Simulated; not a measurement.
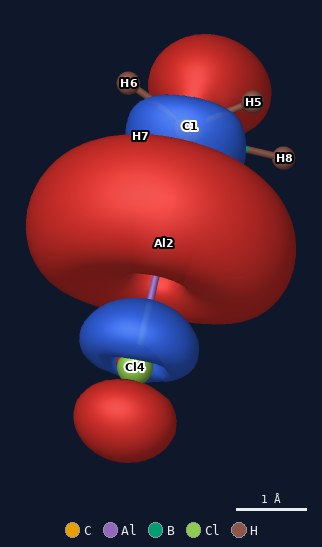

CH4AlBCl (SMILES B[CH2][Al+][Cl]) (charge +1). One frontier orbital at ±0.1 Å⁻³ᐟ² (blue and red are the two phases), seen at an oblique angle.

Geometry: r2SCAN-D4/def2-SVP.

These are results of isolated molecule in a Gaussian basis; Kohn-Sham density functional theory, functional PBE0, not measurements.

```tsv
atom	x (Å)	y (Å)	z (Å)
C	-0.7380	1.3159	-1.3724
Al	0.2858	1.6924	-2.9191
B	-0.8341	-0.2412	-1.1553
Cl	1.3761	2.1192	-4.5701
H	-1.7094	1.8060	-1.5881
H	-0.1964	1.8567	-0.5699
H	0.0139	-0.7931	-0.5065
H	-1.7225	-0.8506	-1.6881
```

> Which orbital is it: HOMO or LUMO?

The LUMO, at −7.62 eV. Its weight (Hirshfeld) is mainly on Al2 (about 55 %), Cl4 (about 15 %), C1 (about 15 %) and B3 (about 10 %).

Run time: the run behind this (8 atoms in its input) took 5.4 s of wall time on 2 threads of Intel Xeon Platinum 8259CL (Skylake/Cascade Lake). The host was shared, so the time is rough. The program was a development build.
